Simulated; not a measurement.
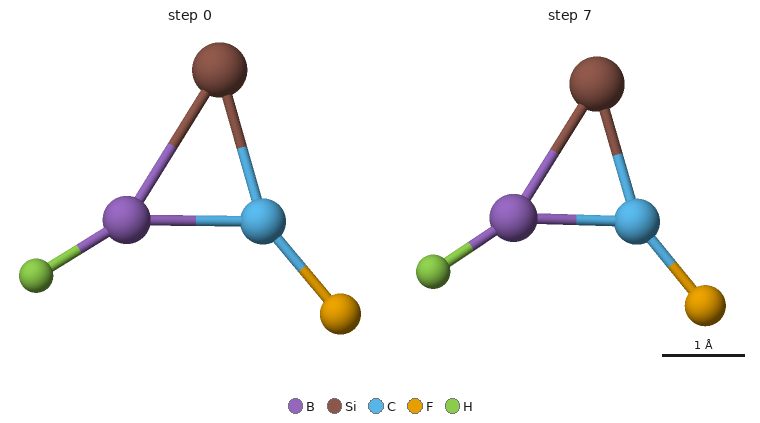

The structure of CHBFSi (multiplicity 2) before (left) and after (right) a relaxation, at one scale.

A ball-and-stick model, seen at a tilt.



All numbers below come from UKS PBE-D4/def2-SVP. Settings: force threshold 0.03 eV/Å; at most 250 steps.

Summarise the run.

Over 7 geometry steps the energy falls by 1.245 eV. The largest force component goes from 3.4 to 0.0042 eV/Å. The largest move after the best rigid fit is that of the H atom, 0.22 Å. By element the largest moves are H 0.22 Å, F 0.21 Å, Si 0.18 Å, B 0.09 Å, C 0.07 Å. Some distances before and after: B–Si 2.204 → 1.971 Å, C–Si 1.940 → 1.764 Å, B–C 1.679 → 1.521 Å, C–F 1.476 → 1.325 Å. Bond angles that change, for instance: C–B–H 147.9° → 144.7°, Si–B–H 154.0° → 156.3°. The run took 11 s on 2 threads of Intel Xeon @ 2.60GHz, on a shared host.
